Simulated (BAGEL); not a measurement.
# P4 (PPPP tetrahedron) at HF/def2-SVPD (density fitting with qzvpp-jkfit)

What is the electronic atomisation energy of P4 (PPPP tetrahedron) at HF/def2-SVPD (density fitting with qzvpp-jkfit)? 

The calculation is run with BAGEL 1.2.2.

9 further runs of the same task are left out: 4 that didn't finish, 5 set aside as unsound or not needed.

## (1) The structure to begin with

P4 has 4 atoms, charge 0, and is taken as a singlet. Geometry: relaxed at GFN2-xTB.

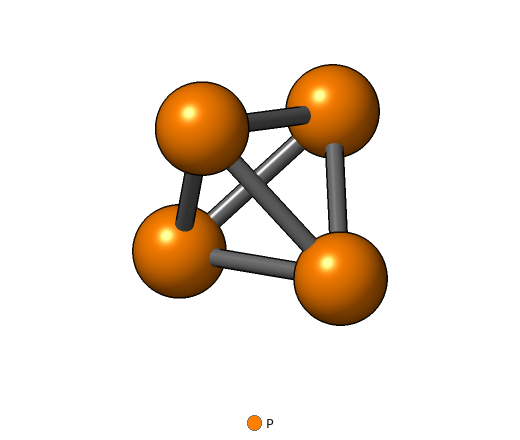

Viewed from a chosen angle; phosphorus orange.

## (2) A single-point energy at HF/def2-SVPD (density fitting with qzvpp-jkfit)

job.json reads:

```json
{ "bagel" : [

{
  "title" : "molecule",
  "basis" : "def2-svpd.json",
  "df_basis" : "qzvpp-jkfit",
  "angstrom" : true,
  "geometry" : [
    { "atom" : "P", "xyz" : [    1.237350,    0.508660,    0.014870 ] },
    { "atom" : "P", "xyz" : [   -0.533910,    0.090090,    1.223310 ] },
    { "atom" : "P", "xyz" : [    0.050100,   -1.284450,   -0.371180 ] },
    { "atom" : "P", "xyz" : [   -0.753550,    0.685700,   -0.867000 ] }
  ]
},
{ "title" : "hf" },
{ "title" : "print", "file" : "orbitals.molden", "orbitals" : true }

]}
```

The basis set def2-SVPD is read from a file made from the Basis Set Exchange's data (not shown).

Run with:

```bash
$ BAGEL_NUM_THREADS=1 BAGEL job.json > job.out
```

Standard output:

```text
* using 1 threads per process

  ===============================================================
  ===============================================================

  *** Geometry ***

  { "atom" : "P", "xyz" : [      2.338253,      0.961228,      0.028100 ] },
  { "atom" : "P", "xyz" : [     -1.008944,      0.170245,      2.311721 ] },
  { "atom" : "P", "xyz" : [      0.094675,     -2.427259,     -0.701429 ] },
  { "atom" : "P", "xyz" : [     -1.424003,      1.295785,     -1.638393 ] },

  Number of auxiliary basis functions:      512

  Since a DF basis is specified, we compute 2- and 3-index integrals:
    o Being stored without compression. Storage requirement is 0.038 GB

  Number of basis functions:       96
  Number of electrons      :       60

    * METHOD: MOLECULE                             0.25

  *** RHF ***

  === Nuclear Repulsion ===
   326.9944153456

      * DIIS with orbital gradients will be used.

  === RHF iteration (def2-svpd.json) ===
      0      -1362.52246851          0.00671797           0.13
      1      -1362.55048889          0.00271090           0.12
      2      -1362.55660276          0.00098168           0.12
      3      -1362.55819017          0.00022006           0.12
      4      -1362.55829769          0.00003342           0.12
      5      -1362.55829928          0.00000337           0.12
      6      -1362.55829930          0.00000037           0.12
      7      -1362.55829930          0.00000011           0.12
      8      -1362.55829930          0.00000006           0.12
      9      -1362.55829930          0.00000001           0.12
    * SCF iteration converged.

    * Permanent dipole moment:
           (    0.000030,    -0.000026,    -0.000015) a.u.

    * METHOD: HF                                   1.41

    * METHOD: PRINT                                0.02

  ===============================================================
```

Run time: 1.8 s. Hardware: 1 thread of Arm Neoverse V1, shared host; peak memory 0.15 GiB.

## (3) The P atom, same level

hf.json reads:

```json
{ "bagel" : [

{
  "title" : "molecule",
  "basis" : "def2-svpd.json",
  "df_basis" : "qzvpp-jkfit",
  "angstrom" : "true",
  "geometry" : [
    { "atom" : "P", "xyz" : [       0.000000,       0.000000,       0.000000 ] }
  ]
},

{
  "title" : "uhf",
  "charge" : 0,
  "nopen" : 3
},

{
  "title" : "print",
  "file" : "orbitals.molden",
  "orbitals" : "true"
}

]}
```

The basis set def2-SVPD is read from a file made from the Basis Set Exchange's data (not shown).

Run the same way, it converges to -340.59804 Eh (log not shown).

## (4) Results

At HF/def2-SVPD (density fitting with qzvpp-jkfit):

| quantity | value |
| --- | --- |
| molecule: total energy | -1362.55830 Eh |
| molecule: dipole moment | 0.00 D |
| molecule: HOMO energy | -9.76 eV |
| molecule: LUMO energy | 2.41 eV |
| molecule: HOMO–LUMO gap | 12.17 eV |
| P atom: total energy | -340.59804 Eh |
| P atom: dipole moment | 0.00 D |
| P atom: ⟨S²⟩ | 3.751 |
| electronic atomisation energy | 4.521 eV |

What this shows: Taking the molecule apart into free atoms costs 4.52 eV (436 kJ/mol), before zero-point energy and without spin-orbit coupling. Hartree–Fock lacks the correlation of the bonding pairs, which as a rule makes this value much too low; in minimal bases other errors can mask that.
